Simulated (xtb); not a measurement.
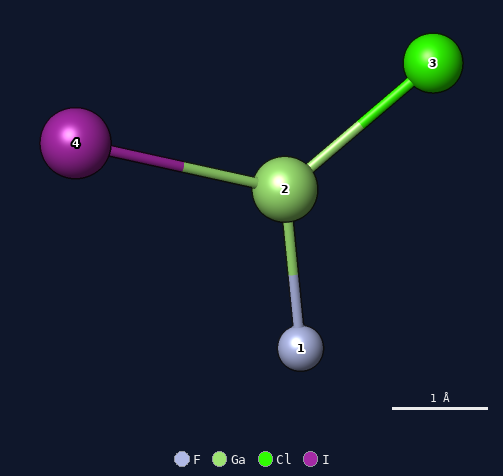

Figure 1. The input geometry (ball-and-stick view, seen at a tilt; atoms are numbered from 1 in the order of the input). Sticks mark near contacts.

# Run report: GaIClF, molecular dynamics

- system: GaIClF, SMILES [F][Ga]([Cl])[I]
- method: GFN2-xTB (xtb 6.7.1 later snapshot)

The geometry was optimised with GFN2-xTB.

## Input (start.xyz)
```
4

F     -1.159323    -0.655648     1.244691
Ga     0.045153    -0.080840     0.102697
Cl     2.030458    -0.621362     0.334947
I     -0.916288     1.357850    -1.682335
```

## File xtb.inp
```
$chrg 0
$spin 0
$md
   temp=500
   time=0.2
   step=0.25
   dump=20
   hmass=1
   shake=0
   nvt=false
$end
```

Launched with:
```bash
xtb start.xyz --gfn2 --input xtb.inp --md > run.log
```

## The program's output
```
* xtb version 6.7.1
   ID    Z sym.   atoms
    1    9 F      1
    2   31 Ga     2
    3   17 Cl     3
    4   53 I      4

           -------------------------------------------------
          |                Calculation Setup                |
           -------------------------------------------------

          program call               : xtb start.xyz --gfn2 --input xtb.inp --md
          coordinate file            : start.xyz
          omp threads                :                     1

           -------------------------------------------------
          |                 G F N 2 - x T B                 |
           -------------------------------------------------

      * Hamiltonian:
        H0-scaling (s, p, d)           1.850000    2.230000    2.230000
        zeta-weighting                 0.500000
      * Dispersion:
        s8                             2.700000
        a1                             0.520000
        a2                             5.000000
        s9                             5.000000
      * Repulsion:
        kExp                           1.500000    1.000000
        rExp                           1.000000
      * Coulomb:
        alpha                          2.000000
        third order                    shell-resolved
        anisotropic                    true
        a3                             3.000000
        a5                             4.000000
        cn-shift                       1.200000
        cn-exp                         4.000000
        max-rad                        5.000000

          ...................................................
          :                      SETUP                      :
          :.................................................:
          :  # basis functions                  34          :
          :  # atomic orbitals                  31          :
          :  # shells                           11          :
          :  # electrons                        24          :
          :  max. iterations                   250          :
          :  Hamiltonian                  GFN2-xTB          :
          :  restarted?                      false          :
          :  GBSA solvation                  false          :
          :  PC potential                    false          :
          :  electronic temp.          300.0000000     K    :
          :  accuracy                    1.0000000          :
          :  -> integral cutoff          0.2500000E+02      :
          :  -> integral neglect         0.1000000E-07      :
          :  -> SCF convergence          0.1000000E-05 Eh   :
          :  -> wf. convergence          0.1000000E-03 e    :
          :  Broyden damping             0.4000000          :
          :  net charge                          0          :
          :  unpaired electrons                  0          :
          ...................................................

 iter      E             dE          RMSdq      gap      omega  full diag
   1    -14.4874713 -0.144875E+02  0.209E+01    3.79       0.0  T
   2    -14.5013386 -0.138673E-01  0.129E+01    3.69       1.0  T
   3    -14.5036640 -0.232549E-02  0.245E+00    3.68       1.0  T
   4    -14.5042561 -0.592086E-03  0.182E+00    3.63       1.0  T
   5    -14.5044758 -0.219633E-03  0.120E+00    3.69       1.0  T
   6    -14.5048720 -0.396257E-03  0.697E-01    3.68       1.0  T
   7    -14.5049548 -0.827534E-04  0.219E-01    3.72       1.0  T
   8    -14.5050110 -0.562269E-04  0.174E-01    3.70       1.0  T
   9    -14.5050386 -0.275657E-04  0.764E-02    3.71       1.0  T
  10    -14.5050396 -0.103485E-05  0.606E-02    3.72       1.0  T
  11    -14.5050452 -0.561936E-05  0.303E-02    3.71       1.7  T
  12    -14.5050462 -0.953560E-06  0.462E-03    3.72      10.8  T
  13    -14.5050462 -0.193523E-08  0.142E-03    3.72      35.2  T
  14    -14.5050462 -0.813051E-09  0.686E-04    3.72      72.9  T
  15    -14.5050462 -0.390322E-09  0.263E-04    3.72     190.2  T

   *** convergence criteria satisfied after 15 iterations ***

         #    Occupation            Energy/Eh            Energy/eV
      -------------------------------------------------------------
         1        2.0000           -1.1047495             -30.0618
       ...           ...                  ...                  ...
         6        2.0000           -0.5173318             -14.0773
         7        2.0000           -0.5143557             -13.9963
         8        2.0000           -0.4951986             -13.4750
         9        2.0000           -0.4919109             -13.3856
        10        2.0000           -0.4897770             -13.3275
        11        2.0000           -0.4792325             -13.0406
        12        2.0000           -0.4733728             -12.8811 (HOMO)
        13                         -0.3367384              -9.1631 (LUMO)
        14                         -0.1722571              -4.6874
        15                         -0.0837762              -2.2797
        16                         -0.0582458              -1.5849
        17                         -0.0497078              -1.3526
       ...                                ...                  ...
        31                          2.0462634              55.6817
      -------------------------------------------------------------
                  HL-Gap            0.1366344 Eh            3.7180 eV
             Fermi-level           -0.4050556 Eh          -11.0221 eV

 SCC (total)                   0 d,  0 h,  0 min,  0.004 sec
 SCC setup                      ...        0 min,  0.000 sec (  1.264%)
 Dispersion                     ...        0 min,  0.000 sec (  0.412%)
 classical contributions        ...        0 min,  0.000 sec (  0.090%)
 integral evaluation            ...        0 min,  0.001 sec ( 13.398%)
 iterations                     ...        0 min,  0.003 sec ( 64.407%)
 molecular gradient             ...        0 min,  0.001 sec ( 19.168%)
 printout                       ...        0 min,  0.000 sec (  1.057%)

         :::::::::::::::::::::::::::::::::::::::::::::::::::::
         ::                     SUMMARY                     ::
         :::::::::::::::::::::::::::::::::::::::::::::::::::::
         :: total energy             -14.489475840276 Eh    ::
         :: gradient norm              0.000009839610 Eh/a0 ::
         :: HOMO-LUMO gap              3.718010152796 eV    ::
         ::.................................................::
         :: SCC energy               -14.505045376395 Eh    ::
         :: -> isotropic ES            0.029974493862 Eh    ::
         :: -> anisotropic ES         -0.003722261802 Eh    ::
         :: -> anisotropic XC         -0.016638945356 Eh    ::
         :: -> dispersion             -0.003287454936 Eh    ::
         :: repulsion energy           0.015569536119 Eh    ::
         :: add. restraining           0.000000000000 Eh    ::
         :: total charge              -0.000000000000 e     ::
         :::::::::::::::::::::::::::::::::::::::::::::::::::::

           -------------------------------------------------
          |                Property Printout                |
           -------------------------------------------------

    * Orbital Energies and Occupations

         #    Occupation            Energy/Eh            Energy/eV
      -------------------------------------------------------------
         1        2.0000           -1.1047495             -30.0618
         2        2.0000           -0.8270611             -22.5055
         3        2.0000           -0.7948953             -21.6302
         4        2.0000           -0.6101750             -16.6037
         5        2.0000           -0.5213554             -14.1868
         6        2.0000           -0.5173318             -14.0773
         7        2.0000           -0.5143557             -13.9963
         8        2.0000           -0.4951986             -13.4750
         9        2.0000           -0.4919109             -13.3856
        10        2.0000           -0.4897770             -13.3275
        11        2.0000           -0.4792325             -13.0406
        12        2.0000           -0.4733728             -12.8811 (HOMO)
        13                         -0.3367384              -9.1631 (LUMO)
        14                         -0.1722571              -4.6874
        15                         -0.0837762              -2.2797
        16                         -0.0582458              -1.5849
        17                         -0.0497078              -1.3526
        18                         -0.0413096              -1.1241
        19                         -0.0411249              -1.1191
        20                         -0.0349965              -0.9523
        21                         -0.0328169              -0.8930
        22                         -0.0324796              -0.8838
        23                         -0.0128401              -0.3494
       ...                                ...                  ...
        31                          2.0462634              55.6817
      -------------------------------------------------------------
                  HL-Gap            0.1366344 Eh            3.7180 eV
             Fermi-level           -0.4050556 Eh          -11.0221 eV

     #   Z          covCN         q      C6AA      α(0)
     1   9          0.693    -0.221    11.468     3.998
     2  31          2.342     0.117   215.777    32.942
     3  17          0.794     0.021    98.441    15.178
     4  53          0.856     0.083   365.695    33.012

 Mol. C6AA /au·bohr⁶  :       2165.126677
 Mol. C8AA /au·bohr⁸  :     170426.877996
 Mol. α(0) /au        :         85.130185

Wiberg/Mayer (AO) data.
largest (>0.10) Wiberg bond orders for each atom

 ---------------------------------------------------------------------------
     #   Z sym  total        # sym  WBO       # sym  WBO       # sym  WBO
 ---------------------------------------------------------------------------
     1   9      1.347 --     2      1.160
     2  31      3.716 --     3      1.331     4      1.225     1      1.160
     3  17      1.625 --     2      1.331     4      0.201
     4  53      1.519 --     2      1.225     3      0.201
 ---------------------------------------------------------------------------

Topologies differ in total number of bonds
Writing topology from bond orders to xtbtopo.mol

molecular dipole:
                 x           y           z       tot (Debye)
 q only:        0.432       0.444      -0.748
   full:        1.324      -0.701       0.638       4.140
molecular quadrupole (traceless):
                xx          xy          yy          xz          yz          zz
 q only:       -0.433      -1.599       0.674       2.474      -0.079      -0.241
  q+dip:        4.935       1.961       0.183      -2.302       8.774      -5.118
   full:        2.820       2.691       1.915      -1.899      10.695      -4.735

           -------------------------------------------------
          | TOTAL ENERGY              -14.489475840276 Eh   |
          | GRADIENT NORM               0.000009839610 Eh/α |
          | HOMO-LUMO GAP               3.718010152796 eV   |
           -------------------------------------------------
           -------------------------------------------------
          |               Molecular Dynamics                |
           -------------------------------------------------
 trajectories on xtb.trj or xtb.trj.<n>

 MD time /ps        :    0.20
 dt /fs             :    0.25
 SCC accuracy       :    2.00
 temperature /K     :  500.00
 max steps          :   800
 block length (av.) :  5000
 dumpstep(trj) /fs  :   20.00    80
 dumpstep(coords)/fs: 1000.00  4000
 H atoms mass (amu) :     1
 # deg. of freedom  :    12
 SHAKE off
         time (ps)    <Epot>      Ekin   <T>   T     Etot       error
      0    0.00      0.00000   0.0190    0.    0.   -14.47047    0.0000
    200    0.05    -14.41415   0.0026  215.  138.   -14.48210    0.0001
    400    0.10    -14.44971   0.0009  194.   48.   -14.48215    0.0000
    600    0.15    -14.46168   0.0014  191.   74.   -14.48219    0.0001
 average properties
 Epot               :  -14.467734848886217
 Epot (accurate SCC):  -14.485787273220691
 Ekin               :   3.6614198366691814E-003
 Etot               :  -14.464073429049547
 T                  :   192.69767158620493
 normal exit of md()

------------------------------------------------------------------------
------------------------------------------------------------------------
 total:
 *  cpu-time:     0 d,  0 h,  0 min,  1.726 sec
 * ratio c/w:     1.000 speedup
 SCF:
 *  cpu-time:     0 d,  0 h,  0 min,  0.004 sec
 * ratio c/w:     1.000 speedup
 MD:
 *  cpu-time:     0 d,  0 h,  0 min,  1.716 sec
 * ratio c/w:     1.000 speedup
```

## Standard error
```
normal termination of xtb
```

## Trajectory as extended XYZ (Å, eV, eV/Å), 10 frames, from step=0 to step=9
```
4
Properties=species:S:1:pos:R:3 step=0 time_fs=0.0 energy=-394.27872
F    -1.1593   -0.6556    1.2447
Ga    0.0452   -0.0808    0.1027
Cl    2.0305   -0.6214    0.3350
I    -0.9163    1.3579   -1.6823
4
Properties=species:S:1:pos:R:3 step=1 time_fs=20.0 energy=-394.09487
F    -1.0848   -0.6467    1.1929
Ga    0.0622   -0.0843    0.1145
Cl    1.9295   -0.5932    0.3165
I    -0.9076    1.3495   -1.6747
4
Properties=species:S:1:pos:R:3 step=2 time_fs=40.0 energy=-394.23715
F    -1.1505   -0.6976    1.2675
Ga    0.0239   -0.0479    0.0840
Cl    2.0163   -0.6160    0.3173
I    -0.9010    1.3435   -1.6693
4
Properties=species:S:1:pos:R:3 step=3 time_fs=60.0 energy=-394.13860
F    -1.1979   -0.7242    1.3102
Ga   -0.0002   -0.0478    0.0968
Cl    2.1065   -0.6378    0.3190
I    -0.9058    1.3535   -1.6832
4
Properties=species:S:1:pos:R:3 step=4 time_fs=80.0 energy=-394.22064
F    -1.1662   -0.6950    1.2637
Ga    0.0272   -0.0994    0.1620
Cl    2.0809   -0.6259    0.3101
I    -0.9185    1.3742   -1.7096
4
Properties=species:S:1:pos:R:3 step=5 time_fs=100.0 energy=-394.10388
F    -1.1644   -0.6767    1.2461
Ga    0.0737   -0.1314    0.1887
Cl    2.0061   -0.6012    0.3009
I    -0.9234    1.3821   -1.7191
4
Properties=species:S:1:pos:R:3 step=6 time_fs=120.0 energy=-394.23702
F    -1.2120   -0.6864    1.2845
Ga    0.0553   -0.1018    0.1422
Cl    2.0352   -0.6047    0.3047
I    -0.9143    1.3683   -1.7004
4
Properties=species:S:1:pos:R:3 step=7 time_fs=140.0 energy=-394.15242
F    -1.1990   -0.6708    1.2747
Ga   -0.0061   -0.0558    0.0814
Cl    2.0943   -0.6178    0.3152
I    -0.8990    1.3443   -1.6684
4
Properties=species:S:1:pos:R:3 step=8 time_fs=160.0 energy=-394.19094
F    -1.1420   -0.6302    1.2179
Ga   -0.0027   -0.0644    0.0808
Cl    2.0479   -0.6040    0.3158
I    -0.8964    1.3391   -1.6598
4
Properties=species:S:1:pos:R:3 step=9 time_fs=180.0 energy=-394.15648
F    -1.1558   -0.6233    1.2268
Ga    0.0697   -0.1076    0.1125
Cl    1.9544   -0.5792    0.3116
I    -0.9080    1.3549   -1.6773
```

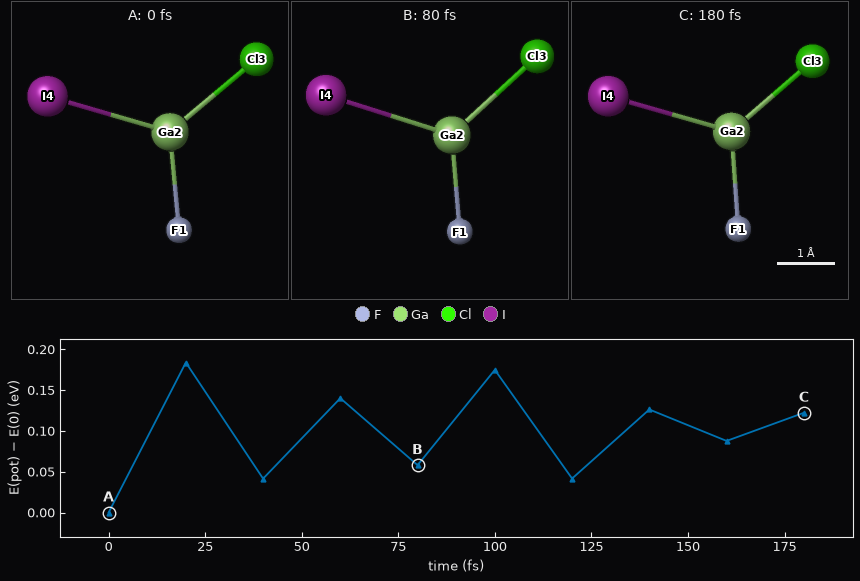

Figure 2. Frames of the molecular dynamics (ball-and-stick, seen at a tilt) above the curves, on which the letters mark them. The trajectory kept here has 10 frames over 180 fs. The potential energy ends 0.122 eV above its first value. After an unweighted best fit of the last frame on the first, the root-mean-square displacement is 0.05 Å.

## Key numbers

| quantity | value |
| --- | --- |
| outcome | finished |
| trajectory | 10 frames kept, 180 fs |
| electrons treated | 24 |
| potential energy (first step) | −14.489476 hartree |
| dispersion energy (first step) | −0.003287 hartree |
| basis functions (first step) | 34 |
| hardware | 1 thread of Arm Neoverse V2, 24 GiB of memory available, shared host |
| wall time | 1.8 s |
| peak memory | 0.073 GiB |

## Remarks

Settings chosen away from the usual ones: method = gfn2-xtb; task = md; geo = {"prev": "A"}; x = {"md_temperature": 500, "md_time": 0.2, "time_step": 0.25, "md_dump": 20, "hydrogen_mass": 1, "shake": 0, "nvt": "false"}. So short a trajectory is not equilibrated.
